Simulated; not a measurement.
# Infrared lines of CsH

CsH in the cubic space group F4̄3m; a = 6.688 Å. Zone-centre modes computed with LDA by linear response, at the computed lattice constants. Each line is drawn with a width of 8 cm⁻¹, chosen for the plot; the lines are those of transverse modes, and the longitudinal ones of polar modes lie higher.

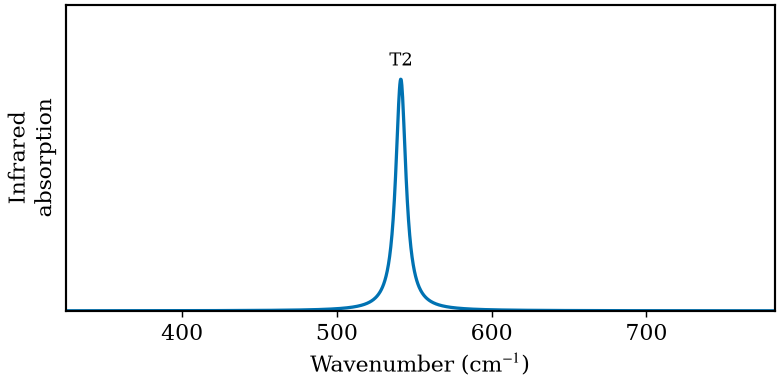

With two atoms in the primitive cell there are 3 optical modes. The two transverse ones lie at 541.3 cm⁻¹; the longitudinal one is lifted by its electric field. The vibrations raise the dielectric constant from 2.87 (electrons alone) to 5.07. By the Lyddane–Sachs–Teller relation the longitudinal partner of the single infrared mode then lies at 719 cm⁻¹.

The structure was drawn up for calculations; no measured crystal of this kind stands behind it.

Run time: 6.4 s on 2 threads of Intel Xeon 6975P-C (Granite Rapids), shared host (DFPT phonons, LDA, CsH, 2 atoms, k-mesh 6×6×6, cutoff 420 eV).
